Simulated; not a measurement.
## Single-point calculation of PbS

The run: single-point calculation of PbS (Fm-3m, 2 atoms in the cell). Method and program: DFT PBE, spin-orbit coupling, plane waves, PAW.

The structure was built on a prototype by a generator; it need not be a known phase. It belongs to a series of runs on one base structure; here: bulk with spin-orbit coupling. Figures and captions count atoms from 1; the log counts them from 0 in places.

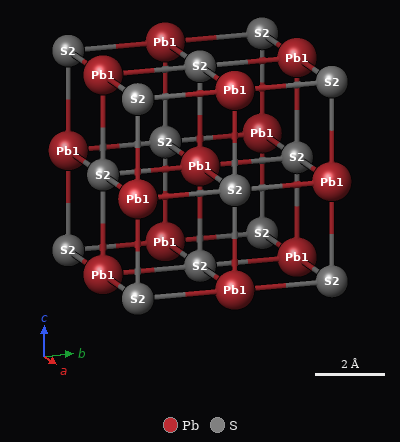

*The structure (ball-and-stick view of the cell 4 times as large as that of the calculation, set on its symmetry axes, seen slightly off an axis; atoms are numbered from 1 in the order of the input).*

Near neighbours in the crystal (not all of them lie inside the picture): Pb has 6 S at 3.00 Å; S has 6 Pb at 3.00 Å.

**Input**
```yaml
crystal:
  lattice:
    - [0.0, 3.0045119782, 3.0045119782]
    - [3.0045119782, 0.0, 3.0045119782]
    - [3.0045119782, 3.0045119782, 0.0]
  atoms:
    - { symbol: Pb, position: [0.5, 0.5, 0.5] }
    - { symbol: S, position: [0.0, 0.0, 0.0] }
basis:
  ecutwfc: 420
kpoints:
  mp_grid: { grid: [10, 10, 10] }
hamiltonian:
  xc: pbe
scf:
  occupations: { method: gaussian, width: 0.02 }
output:
  forces: true
  stress: true
  eigenvalues: true
magnetization:
  noncollinear: true
  spin_orbit: true
```

Launched with:
```bash
dft run input.yaml --threads 2 --pin off --max-ram 4096MiB --backend cpu --events-out ev --progress --plain --runs-dir out
```

**Output**
```
Engine: dft, x86_64-unknown-linux-gnu
Pseudopotentials: kind: paw_fr
Pseudopotential: Pb, paw_fr, valence charge 14, recommended cutoff 420 eV (normal), Pb.paw#standard-fr
Pseudopotential: S, paw_fr, valence charge 6, recommended cutoff 420 eV (normal), S.paw#standard-fr
Functional definition: PBE
  parameter kappa = 0.804
  parameter beta = 0.06672455060314922
  exchange = pbe_x(kappa = kappa, mu = beta*pi^2/3)
  correlation = pbe_c(beta = beta)
non-collinear run that drives no moment, with spin-orbit: no starting moment large enough to seed its density (crystal.atoms[].spin), no starting occupations that ask for one, no magnetisation constraint and no magnetic field, so the semilocal B_xc is pinned to zero
Crystal: 2 atoms, lattice volume = 54.244 Å³
Basis set: ecut = 420 eV, 1067 PW (Γ), exchange–correlation on 60×60×60 points (8 copies of the dense FFT grid, shifted against one another)
Bands: 28, of which v1, the nominal top of the filled ones, is band 20 counted from 1 (19 counted from 0)
Symmetry: 48 space group operations + 48 with time reversal
Magnetic group: BNS 225.117 (UNI 1619), of the structure as read, at distance tolerance 3.8e-5 Å
k-points: 47 of 1000
Projection manifold: j_resolved (fully-relativistic pseudo-atomic orbitals)
Non-local potential: Pb, projectors of the file, l = 0: 2, l = 1: 4, l = 2: 4, l = 3: 4
Non-local potential: S, projectors of the file, l = 0: 2, l = 1: 4, l = 2: 4
PAW form: soft (Blöchl's): semilocal exchange-correlation on the pseudo side does not see the compensation charge
PAW one-centre angular grid: Pb, 590 points (default); XC on 96 Gauss nodes
PAW one-centre angular grid: S, 110 points (default); XC on 64 Gauss nodes
Initial density: superposition of atomic densities (chi_scale 0.1, normalization cell, long waves kept (reshape's long-wave potential 0.00 eV rms))
Initial wavefunctions: pseudopotential atomic-orbital guess
Functional: x = pbe(κ = 0.804, μ = 0.2195149727645171), c = pbe(β = 0.06672455060314922)
SCF iter   1: F=—  HF=-12848.310691 eV  |F-HF|=—  |Δ(HF+E_count)|=         —  Δρ=2.94e-2  dr2=1.06e0  dr2_m=0.00e0 (ungated)  ethr=3.10e-3  |M|=0.00e0 ∫|m|=0.00e0 μB  |m|>n=0.0e0 m-floor=0.0e0 τ_xc=0.0e0  β_m=0.30  ⟨swp⟩=9.3  Hψ=4003  notcnv=0
preconditioner: auto → none  [insulator: Δε(μ)=0.490 eV  Ē_g=15.079 eV  σ=0.020 eV  W_gap=1.00  n_scr=14 (ndim 8)  ℏωp=22.5 eV  f_vac=0.000  D(μ)=0.00/eV (n_scr^D=0)  ε∞_Penn≈3.2]
SCF iter   2: F=—  HF=-12848.041666 eV  |F-HF|=—  |Δ(HF+E_count)|=   2.69e-1  Δρ=1.12e-2  dr2=7.38e-2  dr2_m=0.00e0 (ungated)  ethr=3.10e-3  |M|=0.00e0 ∫|m|=0.00e0 μB  |m|>n=0.0e0 m-floor=0.0e0 τ_xc=0.0e0  β_m=0.34  ⟨swp⟩=3.0  Hψ=1180  notcnv=0  defer=108
SCF iter   3: F=—  HF=-12848.040016 eV  |F-HF|=—  |Δ(HF+E_count)|=   1.65e-3  Δρ=6.76e-3  dr2=1.87e-2  dr2_m=0.00e0 (ungated)  ethr=3.69e-4  |M|=0.00e0 ∫|m|=0.00e0 μB  |m|>n=0.0e0 m-floor=0.0e0 τ_xc=0.0e0  β_m=0.60  ⟨swp⟩=2.0  Hψ=750  notcnv=0  defer=108
SCF iter   4: F=—  HF=-12848.044119 eV  |F-HF|=—  |Δ(HF+E_count)|=   4.10e-3  Δρ=5.44e-4  dr2=1.17e-4  dr2_m=0.00e0 (ungated)  ethr=9.34e-5  |M|=0.00e0 ∫|m|=0.00e0 μB  |m|>n=0.0e0 m-floor=0.0e0 τ_xc=0.0e0  β_m=0.69  ⟨swp⟩=2.8  Hψ=1017  notcnv=0  defer=108
SCF iter   5: F=—  HF=-12848.044196 eV  |F-HF|=—  |Δ(HF+E_count)|=   7.65e-5  Δρ=8.76e-5  dr2=3.33e-6  dr2_m=0.00e0 (ungated)  ethr=5.84e-7  |M|=0.00e0 ∫|m|=0.00e0 μB  |m|>n=0.0e0 m-floor=0.0e0 τ_xc=0.0e0  β_m=0.78  ⟨swp⟩=2.1  Hψ=882  notcnv=0  defer=108
SCF iter   6: F=—  HF=-12848.044196 eV  |F-HF|=—  |Δ(HF+E_count)|=   5.40e-8  Δρ=1.31e-5  dr2=1.07e-7  dr2_m=0.00e0 (ungated)  ethr=1.66e-8  |M|=0.00e0 ∫|m|=0.00e0 μB  |m|>n=0.0e0 m-floor=0.0e0 τ_xc=0.0e0  β_m=0.78  ⟨swp⟩=2.1  Hψ=895  notcnv=0  defer=108
SCF iter   7: F=-12848.044196 eV  HF=-12848.044196 eV  |F-HF|=1.57e-9  |Δ(HF+E_count)|=   5.06e-8  Δρ=3.05e-6  dr2=3.11e-9  dr2_m=0.00e0 (ungated)  ethr=5.00e-10  |M|=0.00e0 ∫|m|=0.00e0 μB  |m|>n=0.0e0 m-floor=0.0e0 τ_xc=0.0e0  ⟨swp⟩=11.5  Hψ=3276  notcnv=0
SCF 1 converged in 7 iterations: F = -12848.044196 eV  dr2 = 3.11e-9
  greatest PAW one-centre occupation: 0.980 electrons in one spin orbital (limit 2), on the Pb atom at site 0 (counted from 0), in its partial waves of l = 2
```

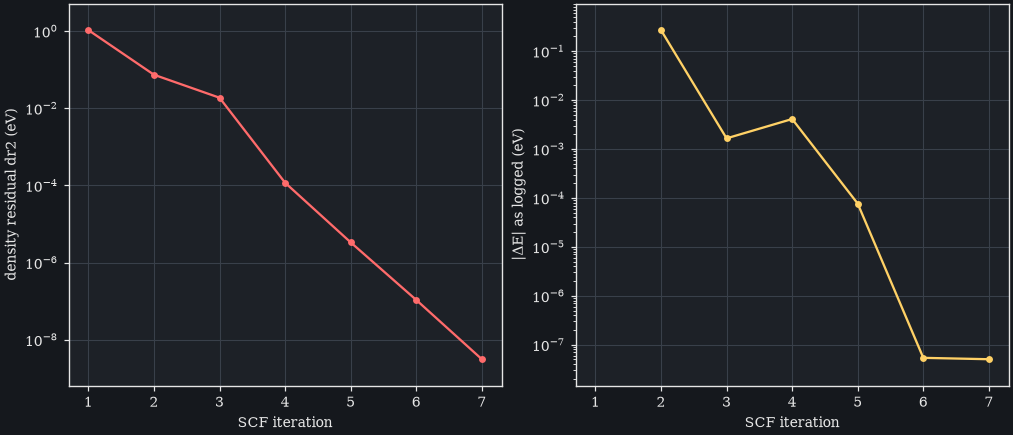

*Convergence of the self-consistent field: density residual dr2 and size of the energy change against the SCF iteration.*

The residual falls at every step.

```
SCF converged after 7 iterations
Magnetization: |M| = 0.0000 μB,  M = (+0.0000, +0.0000, +0.0000) μB
Absolute magnetization: 0.0000 μB (∫|m|)
  site 0: m = (+0.0000, +0.0000, +0.0000) μB, |m| = 0.0000 μB  (R = 1.24 Å)
  site 1: m = (+0.0000, +0.0000, +0.0000) μB, |m| = 0.0000 μB  (R = 1.24 Å)
Free energy (F): -12848.044196 eV
Harris-Foulkes:  -12848.044196 eV  (|F-HF|=1.57e-9)
Internal energy: -12848.044167 eV  (E = F + TS)
E sigma→0 (E₀):  -12848.044181 eV
Entropy (-TS):   -0.000029 eV (-0.015 meV/atom)
Fermi energy:    7.805972 eV
--- Per-component energies (eV) ---
  E_band       = -64.071891
  E_kinetic    = 393.113828
  E_local      = -1250.420555  (includes V_loc(G=0)·N_el)
  E_nonlocal   = 379.115784
  E_hartree    = 485.018219
  E_xc         = -318.015697
  E_vxc        = -219.898815  (∫ρ·V_xc dr)
  E_paw        = -11043.023592  (= ΣΔE_a)
  E_vpaw       = -336.016712  (= ΣTr[D̂ρ^β])
  E_aug_tail   = 0.000050  (compensation charges beyond the density's cutoff)
  E_ewald      = -1493.832205
  E_smearing   = -0.000029  (= −TS)
  E_closure    = 0.000000  (closes the sum)
  Σ components = -12848.044196   (vs F -12848.044196, Δ=0.00e0)
--- Forces (eV/Å), atoms counted from 1 ---
  atom   1  Pb     0.00000000    -0.00000000    -0.00000000
  atom   2  S      0.00000000    -0.00000000    -0.00000000
  max |Σ_I F_I| component: 3.88e-29 eV/Å
--- Stress (GPa, compression-positive) ---
       -0.273865      -0.000000       0.000000
       -0.000000      -0.273865       0.000000
       -0.000000       0.000000      -0.273865
  P = ⅓ Tr σ = -0.2739 GPa (-2.739 kbar)
--- Band table (eV; the first three rows and the last of 47) ---
  k-point 0: bands = ["-10.3294", "-10.3294", "-10.3294", "-10.3294", "-7.7688", "-7.7688", "-7.7591", "-7.7591", "-7.7591", "-7.7591", "-5.4581", "-5.4581", "1.7762", "1.7762", "5.5285", "5.5285", "5.8849", "5.8849", "5.8849", "5.8849", "11.1875", "11.1875", "13.6602", "13.6602", "13.6602", "13.6602", "14.5997", "14.5997"]
  k-point 1: bands = ["-10.3295", "-10.3295", "-10.3281", "-10.3281", "-7.7668", "-7.7668", "-7.7611", "-7.7611", "-7.7572", "-7.7572", "-5.3794", "-5.3794", "1.5131", "1.5131", "5.6060", "5.6060", "5.9046", "5.9046", "6.0376", "6.0376", "10.7973", "10.7973", "12.7637", "12.7637", "13.0583", "13.0583", "14.5909", "14.5909"]
  k-point 2: bands = ["-10.3300", "-10.3300", "-10.3247", "-10.3247", "-7.7689", "-7.7689", "-7.7591", "-7.7591", "-7.7524", "-7.7524", "-5.1553", "-5.1553", "0.8815", "0.8815", "5.7425", "5.7425", "5.9623", "5.9623", "6.4420", "6.4420", "9.9567", "9.9567", "11.5036", "11.5036", "12.0701", "12.0701", "14.6052", "14.6052"]
  k-point 46: bands = ["-10.3341", "-10.3341", "-10.3212", "-10.3212", "-7.8295", "-7.8295", "-7.7554", "-7.7554", "-7.7303", "-7.7303", "-3.9264", "-3.9264", "0.1653", "0.1653", "3.3401", "3.3401", "3.9350", "3.9350", "6.5320", "6.5320", "10.1137", "10.1137", "12.2368", "12.2368", "12.7268", "12.7268", "15.0620", "15.0620"]
```

**Key numbers**

| quantity | value |
| --- | --- |
| outcome | converged |
| space group (tolerance 0.01 Å) | Fm-3m (225) |
| electrons treated | 20 |
| free energy | −12848.0442 eV |
| Fermi energy | 7.806 eV |
| gap on the k-point mesh | 0.04 eV |
| net moment of the cell | 0.00 μB |
| integrated absolute moment | 0.00 μB |
| pressure | −0.27 GPa |
| largest force (length of the vector) | under 0.001 eV/Å |
| hardware | 2 threads of Intel Xeon (Granite Rapids), 96 GiB of memory available, shared host |
| wall time | 3.7 s (CPU time 6.7 s) |
| peak memory | 0.53 GiB |
